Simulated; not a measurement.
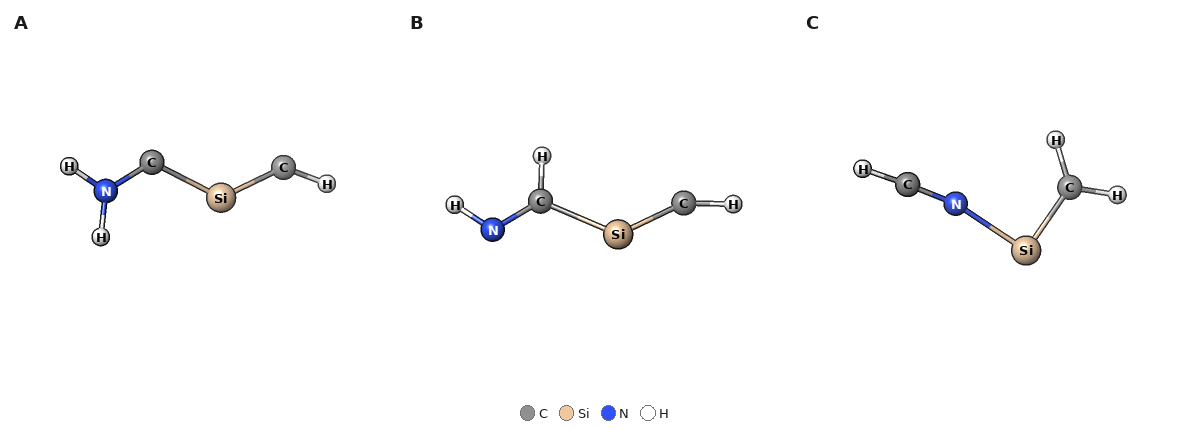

3 stationary structures of one formula. Geometries: PBE-D4/def2-SVP. Electronic energies: PBE-D4/def2-SVP, without zero-point energy. No frequency run is at hand to confirm each as a minimum. Each is one conformer, not always the lowest.

Rank them by energy, lowest first.

Answer. C is lowest (Cs); B lies 39.0 kcal/mol above it, A lies 62.5 kcal/mol above it (Cs).

Run times: 3 timed runs behind this (inputs of 7 atoms) took 13 to 72 s of wall time each, on 2 threads of Intel Xeon Platinum 8175M. The hosts were shared with other jobs. The program was a development build.
